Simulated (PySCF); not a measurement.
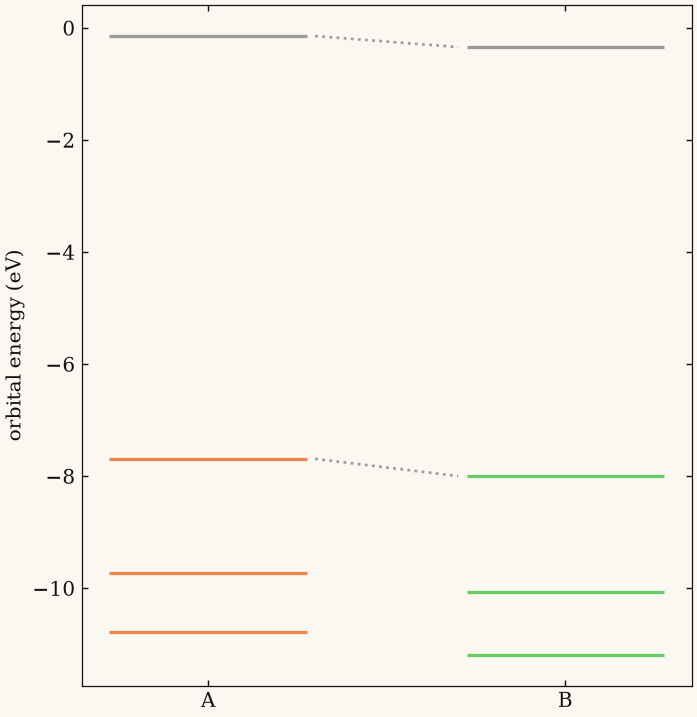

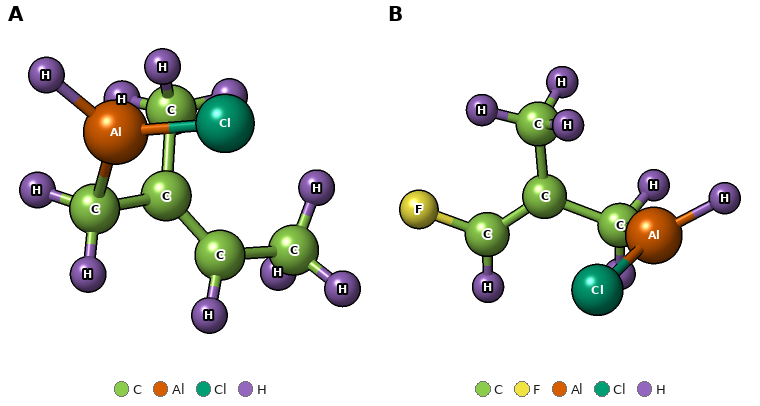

Related molecules: A is C₅H₁₀AlCl, SMILES C/C=C(\C)[CH2][AlH][Cl], singlet; B is C₄H₇AlClF, SMILES C/C(=C\F)[CH2][AlH][Cl], singlet. Frontier orbital energies, CAM-B3LYP/def2-SVPD in PySCF, at a GFN2-xTB geometry (no frequency check); drawn are at most three filled levels and, in grey, the LUMO with any level within 0.03 eV of it; dotted lines join the HOMOs and the LUMOs.

### What does the change do to the frontier levels?

From A to B the HOMO falls by 0.31 eV and the LUMO falls by 0.20 eV, so the separation goes from 7.55 to 7.66 eV.

Caveats, for all or some of the runs: one conformer of a flexible molecule; the tight-binding geometry is rougher than a DFT one and adds to the error.

Of two timed runs behind this (TDDFT CAM-B3LYP/def2-SVPD; inputs of 14 to 17 atoms), the shorter took 75 s of wall time and the longer 94 s, on one thread of Arm Neoverse N1. The hosts were shared with other jobs.
